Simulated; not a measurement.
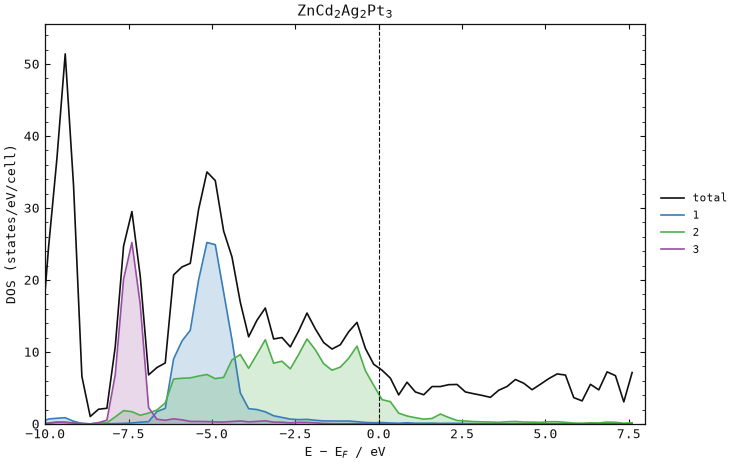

Density of states. Energies are counted from the Fermi level. The partial curves are projected on Löwdin-orthogonalised atomic shells; they sum to less than the total at higher energies, where shells without a projector contribute.

Structure: ZnCd₂Ag₂Pt₃ (interface cell), 16 atoms in the cell; a = 3.58 Å, b = 3.63 Å, c = 21.62 Å, α = 91.17°, β = 93.96°, γ = 89.19°.

DFT with r2SCAN, PAW plane waves, no spin polarisation, 5×5×1 k mesh, 500 eV cutoff.

### Assign each number in the legend. The candidates: Ag 4d, Pt 5d, Zn 3d.

1 is Ag 4d; 2 is Pt 5d; 3 is Zn 3d.

### Metal or insulator, and how many states lie at the Fermi level?

It is a metal. The density of states at the Fermi level is about 7.9 per eV and cell (mean within 0.25 eV), or 0.49 per atom.

The atoms aren't at rest in this cell (largest force 4.7 eV/Å), so the relaxed material can differ. Spin-orbit coupling is left out, which matters for Pt.

The run behind this (16 atoms in its input) needed 3.9 min (wall time) on 2 threads (processor not recorded). The program was a development build.
